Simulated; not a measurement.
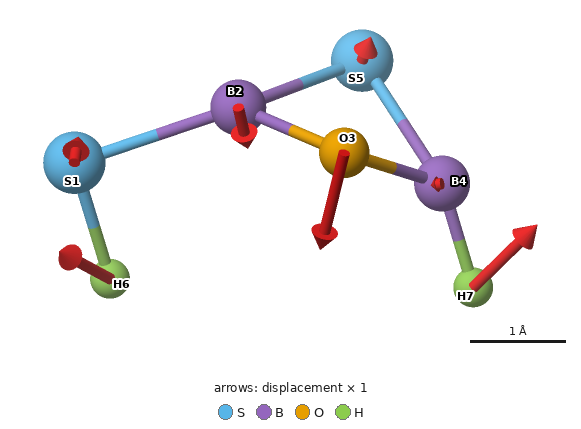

This is a relaxation of B2H2S2O (coarse preliminary run). The starting structure is drawn; red arrows show the displacements, at their true length. The two geometries are superimposed by the best rigid fit.

The picture is a ball-and-stick view, seen face on.

The start comes from a force field.

The calculation used RKS PBE-D4/def2-SVP. Set-up: force threshold 0.03 eV/Å; at most 200 steps.

Question: What happened in the run?

Answer: The largest move after the best rigid fit is that of O3, 1.29 Å. By element the largest moves are O 1.29 Å, H 1.11 Å, B 0.63 Å, S 0.44 Å. Among the contacts that change: B2–B4 2.303 → 1.965 Å, O3–B4 1.512 → 1.400 Å, S1–H6 1.438 → 1.365 Å, B2–O3 1.459 → 1.407 Å. Bond angles that change, for instance: O3–B4–S5 85.5° → 103.9°, O3–B2–S5 85.7° → 103.1°, B2–O3–B4 101.6° → 88.9°. After 11 geometry steps the energy has fallen by 62.8 kcal/mol. The largest force component goes from 5 to 0.017 eV/Å.

Cost: a run of the calculation behind this (7 atoms in its input) took 17 s on 2 threads of Arm Neoverse V2. Launch command: `dft run in.yaml --threads 2 --pin off --events-out ev --progress --plain --max-ram 4352MiB`. The host was shared, so the time is rough. The program was a development build.
